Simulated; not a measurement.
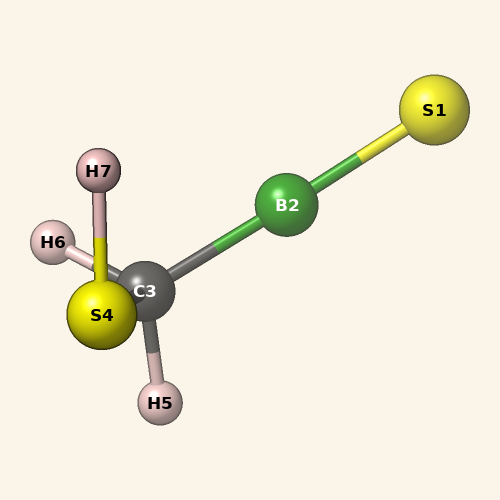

C3 lies behind S4. The molecule seen a little off the S4–C3 bond, S4 in front. Distant atoms are faded towards the background colour. Computed geometry: PBE-D4/def2-SVP optimisation. No frequency run is at hand to confirm it as a minimum.

What is the torsion angle H7–S4–C3–B2? The sign is positive where the front bond must turn clockwise to cover the back bond.

Answer. 58°, synclinal (gauche).

Time and hardware: the calculation behind this (7 atoms in its input) took 18 s of wall time on 2 threads of Arm Neoverse V1. The host was shared with other jobs. The program was a development build.
